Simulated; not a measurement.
# YbSn3 (AuCu3 type): how the settings move a single-point run

Aim: see which settings change the result for YbSn3 (AuCu3 type), by how much, and at what cost.

Program: an electronic-structure code. Level of theory: reference: DFT PBE, scalar-relativistic, plane waves, PAW. These are calculated values, not measurements.

### Step 1. Starting point

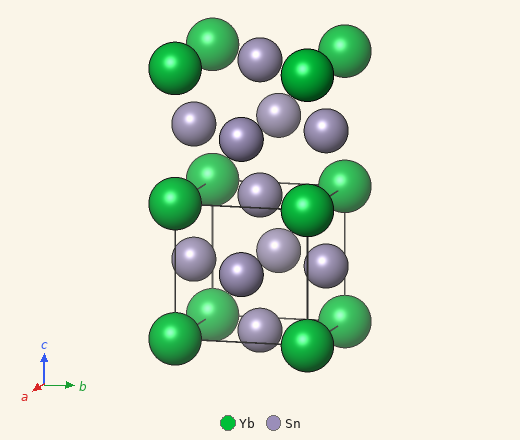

Start, viewed slightly off an axis; ytterbium green, tin purple. 1×1×2 cells are drawn. Atoms on the faces are drawn again on the opposite ones.

As a file:

```
Yb Sn
1.0
     4.68300    0.00000    0.00000
     0.00000    4.68300    0.00000
     0.00000    0.00000    4.68300
Yb Sn
1 3
Direct
  0.00000 0.00000 0.00000
  0.00000 0.50000 0.50000
  0.50000 0.50000 0.00000
  0.50000 0.00000 0.50000
```

### Step 2. Baseline

input.yaml reads:

```yaml
crystal:
  lattice:
    - [4.6829987842, 0.0, 0.0]
    - [0.0, 4.6829987842, 0.0]
    - [0.0, 0.0, 4.6829987842]
  atoms:
    - { symbol: Yb, position: [0.0, 0.0, 0.0] }
    - { symbol: Sn, position: [0.0, 0.5, 0.5] }
    - { symbol: Sn, position: [0.5, 0.5, 0.0] }
    - { symbol: Sn, position: [0.5, 0.0, 0.5] }
basis:
  ecutwfc: 420
  ecutrho_ratio: 4
kpoints:
  mp_grid: { grid: [6, 6, 6] }
hamiltonian:
  xc: pbe
scf:
  occupations: { method: gaussian, width: 0.05 }
output:
  forces: true
  stress: true
  eigenvalues: true
```

Command:

```console
$ dft run input.yaml --threads 4 --pin off --max-ram 6144MiB --backend cpu --events-out ev --progress --plain --runs-dir out
```

From the output:

```text
[...]
Basis set: ecut = 420 eV, 2007 PW (Γ), exchange–correlation on 64×64×64 points (8 copies of the dense FFT grid, shifted against one another)
[...]
k-points: 20 of 216
[...]
SCF iter   1: F=—  HF=-31869.308053 eV  |F-HF|=—  |Δ(HF+E_count)|=         —  Δρ=2.31e-3  dr2=8.28e-3  ethr=1.77e-3  ⟨swp⟩=7.3  Hψ=3434  notcnv=0  defer=3
preconditioner: auto → Resta (q_TF=auto, 2.534 Å⁻¹)  ε∞=4.3  [insulator: Δε(μ)=0.153 eV  Ē_g=16.080 eV  σ=0.050 eV  W_gap=0.66  n_scr=26 (ndim 8)  ℏωp=29.3 eV  f_vac=0.000  D(μ)=4.44/eV (n_scr^D=32)  ε∞_Penn≈4.3]
SCF iter   2: F=—  HF=-31869.305358 eV  |F-HF|=—  |Δ(HF+E_count)|=   2.69e-3  Δρ=1.46e-3  dr2=3.32e-3  ethr=1.25e-5  ⟨swp⟩=2.0  Hψ=1574  notcnv=0  defer=10
[...]
SCF iter   6: F=—  HF=-31869.304677 eV  |F-HF|=—  |Δ(HF+E_count)|=   4.01e-7  Δρ=1.83e-5  dr2=4.25e-7  ethr=2.75e-9  ⟨swp⟩=2.0  Hψ=1377  notcnv=0  defer=2
SCF iter   7: F=-31869.304677 eV  HF=-31869.304677 eV  |F-HF|=4.99e-8  |Δ(HF+E_count)|=   3.01e-8  Δρ=6.02e-6  dr2=3.45e-8  ethr=1.52e-10  ⟨swp⟩=8.9  Hψ=4053  notcnv=0
[...]
SCF converged after 7 iterations
Free energy (F): -31869.304677 eV
[...]
E sigma→0 (E₀):  -31869.301886 eV
[...]
Fermi energy:    12.714235 eV
[...]
  P = ⅓ Tr σ = 1.4512 GPa (14.512 kbar)
[...]
```

It took 1.6 s on 4 threads of Arm Neoverse V2, shared host; peak memory 0.45 GiB.

### Step 3. Changing settings: symmetry.detect false, ecutwfc 14.7 Ry

Edit input.yaml of step 2 so:

```diff
@@ -10,4 +10,5 @@
     - { symbol: Sn, position: [0.5, 0.0, 0.5] }
+  symmetry: { detect: false }
 basis:
-  ecutwfc: 420
+  ecutwfc: "14.7 Ry"
   ecutrho_ratio: 4
@@ -22,2 +23,5 @@
   stress: true
-  eigenvalues: true
+  write_density: true
+  write_potential: true
+  elf: true
+  volumetric_format: npy
```

Command:

```console
$ dft run input.yaml --threads 4 --pin off --max-ram 6144MiB --backend cpu --events-out ev --progress --plain --runs-dir out
```

Output, shortened:

```text
Warning: basis.ecutwfc = 200.00368890801178 eV is below the records' recommended 420 eV, and the density's cutoff is lower with it unless basis.ecutrho_ratio is high enough to keep the records' density cutoff: compare with a run at a higher cutoff
Warning: basis.ecutrho_ratio = 4 (ecutrho = 800.0147556320471 eV) is below the records' recommended 1680 eV
Warning: RAYON_NUM_THREADS=4 ignored (pool sized by the plan → 4); use --threads N
[...]
Pseudopotentials: kind: paw
Pseudopotential: Yb, paw, valence charge 24, recommended cutoff 420 eV (normal), Yb.paw
Pseudopotential: Sn, paw, valence charge 14, recommended cutoff 420 eV (normal), Sn.paw
Functional definition: PBE
[...]
Crystal: 4 atoms, lattice volume = 102.700 Å³
Basis set: ecut = 200.00368890801178 eV, 691 PW (Γ), exchange–correlation on 48×48×48 points (8 copies of the dense FFT grid, shifted against one another)
Bands: 40, of which v1, the nominal top of the filled ones, is band 33 counted from 1 (32 counted from 0)
Symmetry: 1 space group operations
k-points: 112 of 216 (time reversal used)
[...]
SCF iter   1: F=—  HF=-31849.052524 eV  |F-HF|=—  |Δ(HF+E_count)|=         —  Δρ=6.50e-2  dr2=2.44e0  ethr=1.77e-3  ⟨swp⟩=6.2  Hψ=17527  notcnv=0  defer=12
[...]
SCF iter   9: F=-31845.794783 eV  HF=-31845.794783 eV  |F-HF|=7.10e-8  |Δ(HF+E_count)|=   1.47e-7  Δρ=7.93e-6  dr2=7.18e-8  ethr=1.52e-10  ⟨swp⟩=12.3  Hψ=29451  notcnv=0
[...]
SCF converged after 9 iterations
Free energy (F): -31845.794783 eV
[...]
E sigma→0 (E₀):  -31845.793232 eV
Entropy (-TS):   -0.003103 eV (-0.776 meV/atom)
Fermi energy:    12.593367 eV
[...]
--- Forces (eV/Å), atoms counted from 1 ---
  atom   1  Yb    -0.00000002     0.00000003     0.00000019
  atom   2  Sn     0.00000000    -0.00000001    -0.00000009
  atom   3  Sn     0.00000007    -0.00000010    -0.00000009
  atom   4  Sn    -0.00000001    -0.00000005     0.00000004
[...]
--- Stress (GPa, compression-positive) ---
        6.751925       0.000000      -0.000000
        0.000000       6.751927      -0.000000
       -0.000000      -0.000000       6.751927
  P = ⅓ Tr σ = 6.7519 GPa (67.519 kbar)
--- Band table (eV; the first three rows and the last of 112) ---
[...]
```

It took 5.2 s on 4 threads of Arm Neoverse V2, shared host; peak memory 0.41 GiB.

Changing the use of symmetry and cutoff moves the energy by +5.88 eV/atom, and the pressure goes from 1.5 to 6.8 GPa. The lower cutoff gives the higher energy: the smaller basis describes the state less well. The log warns that the cutoff is under what these potentials recommend, so the shift is basis error. The variant is not converged in its settings.

### Step 4. Changing settings: scf.algorithm direct_min

Edit input.yaml of step 2 so:

```diff
@@ -19,2 +19,3 @@
   occupations: { method: gaussian, width: 0.05 }
+  algorithm: direct_min
 output:
@@ -22,2 +23 @@
   stress: true
-  eigenvalues: true
```

Command:

```console
$ dft run input.yaml --threads 4 --pin off --max-ram 6144MiB --backend cpu --events-out ev --progress --plain --runs-dir out
```

Output, shortened:

```text
Warning: RAYON_NUM_THREADS=4 ignored (pool sized by the plan → 4); use --threads N
[...]
[... 4 set-up lines as earlier in the session ...]
[...]
Crystal: 4 atoms, lattice volume = 102.700 Å³
Basis set: ecut = 420 eV, 2007 PW (Γ), exchange–correlation on 64×64×64 points (8 copies of the dense FFT grid, shifted against one another)
Bands: 40, of which v1, the nominal top of the filled ones, is band 33 counted from 1 (32 counted from 0)
Symmetry: 48 space group operations
Space group: Pm-3m (ITA 221), of the structure as read, at distance tolerance 4.7e-5 Å
k-points: 20 of 216
[...]
SCF iter   1: F=—  HF=-31869.306381 eV  |F-HF|=—  |Δ(HF+E_count)|=         —  Δρ=2.62e-3  dr2=1.02e-2  ethr=1.77e-3  ⟨swp⟩=7.7  Hψ=3470  notcnv=0
[...]
SCF converged after 5 iterations
Stability not checked: this state was not tested for a lower state beside it, because a direct minimisation reached the state, and no test of it is asked (direct_minimisation; see scf.lower_state_search)
Free energy (F): -31869.304677 eV
[...]
E sigma→0 (E₀):  -31869.301886 eV
Entropy (-TS):   -0.005582 eV (-1.396 meV/atom)
Fermi energy:    12.714208 eV
[...]
--- Forces (eV/Å), atoms counted from 1 ---
  atom   1  Yb     0.00000000     0.00000000    -0.00000000
  atom   2  Sn     0.00000000     0.00000000     0.00000000
  atom   3  Sn     0.00000000     0.00000000     0.00000000
  atom   4  Sn     0.00000000    -0.00000000     0.00000000
[...]
--- Stress (GPa, compression-positive) ---
        1.451554      -0.000000       0.000000
        0.000000       1.451554       0.000000
        0.000000       0.000000       1.451554
  P = ⅓ Tr σ = 1.4516 GPa (14.516 kbar)
--- Band table (eV; the first three rows and the last of 20) ---
[...]
```

Wall time 3.6 s (4 threads of Arm Neoverse V2, shared host); peak memory 0.55 GiB.

Same state: the changed solver leaves the energy within 0.5 meV/atom. Cost: 5 SCF cycles against 7, 3.6 s against 1.6 s.

### Step 5. Changed: occupations.width 0.1

Edit input.yaml of step 2 so:

```diff
@@ -18,3 +18,3 @@
 scf:
-  occupations: { method: gaussian, width: 0.05 }
+  occupations: { method: gaussian, width: 0.1 }
 output:
@@ -22,2 +22 @@
   stress: true
-  eigenvalues: true
```

Command:

```console
$ dft run input.yaml --threads 4 --pin off --max-ram 6144MiB --backend cpu --events-out ev --progress --plain --runs-dir out
```

Output, shortened:

```text
Warning: RAYON_NUM_THREADS=4 ignored (pool sized by the plan → 4); use --threads N
[...]
[... 4 set-up lines as earlier in the session ...]
[...]
Crystal: 4 atoms, lattice volume = 102.700 Å³
Basis set: ecut = 420 eV, 2007 PW (Γ), exchange–correlation on 64×64×64 points (8 copies of the dense FFT grid, shifted against one another)
Bands: 38, of which v1, the nominal top of the filled ones, is band 33 counted from 1 (32 counted from 0)
[... 2 set-up lines as earlier in the session ...]
k-points: 20 of 216
[...]
SCF iter   1: F=—  HF=-31869.313928 eV  |F-HF|=—  |Δ(HF+E_count)|=         —  Δρ=2.32e-3  dr2=8.31e-3  ethr=1.77e-3  ⟨swp⟩=6.8  Hψ=3098  notcnv=0
[...]
SCF iter   7: F=-31869.310510 eV  HF=-31869.310510 eV  |F-HF|=4.31e-8  |Δ(HF+E_count)|=   2.59e-8  Δρ=4.89e-6  dr2=2.40e-8  ethr=1.52e-10  ⟨swp⟩=5.6  Hψ=3502  notcnv=0
[...]
SCF converged after 7 iterations
Free energy (F): -31869.310510 eV
[...]
E sigma→0 (E₀):  -31869.304156 eV
Entropy (-TS):   -0.012707 eV (-3.177 meV/atom)
Fermi energy:    12.693696 eV
[...]
--- Forces (eV/Å), atoms counted from 1 ---
  atom   1  Yb    -0.00000000     0.00000000     0.00000000
  atom   2  Sn     0.00000000    -0.00000000    -0.00000000
  atom   3  Sn     0.00000000     0.00000000     0.00000000
  atom   4  Sn     0.00000000    -0.00000000    -0.00000000
[...]
--- Stress (GPa, compression-positive) ---
        1.444091       0.000000       0.000000
        0.000000       1.444091       0.000000
        0.000000       0.000000       1.444091
  P = ⅓ Tr σ = 1.4441 GPa (14.441 kbar)
```

It took 1 s on 4 threads of Arm Neoverse V2, shared host; peak memory 0.44 GiB.

Changing the smearing moves the energy by -0.6 meV/atom (σ→0 values). Cost: 1 s against 1.6 s.

### Step 6. Side by side

| run | ending | energy change | pressure (GPa) | gap (eV) | force (eV/Å) | cycles | time |
| --- | --- | --- | --- | --- | --- | --- | --- |
| reference | converged | 0 | 1.5 | 0.00 | 0.00 | 7 | 1.6 s |
| 1: symmetry.detect false, ecutwfc 14.7 Ry | converged | +5.88 eV/atom | 6.8 | 0.00 | 0.00 | 9 | 5.2 s |
| 2: scf.algorithm direct_min | converged | 0.0 meV/atom | 1.5 | 0.00 | 0.00 | 5 | 3.6 s |
| 3: occupations.width 0.1 | converged | -0.6 meV/atom (σ→0) | 1.4 | 0.00 | 0.00 | 7 | 1 s |

Times don't compare one to one where runs were asked for different outputs or read a saved state (see the inputs); cycles may leave out searches for a lower state.

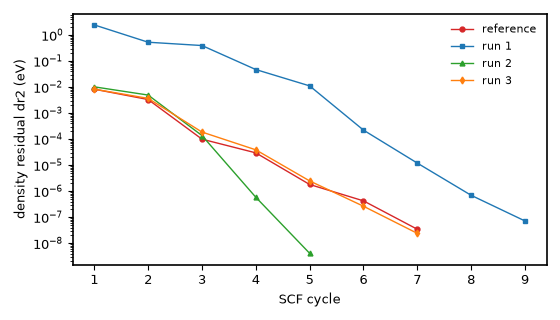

Residual by cycle in the longest SCF loop of each run; runs are numbered as in the table.

**Reading.** Run 1 ran under the cutoff that the potentials recommend, as the log warns, so basis error is mixed into its values.
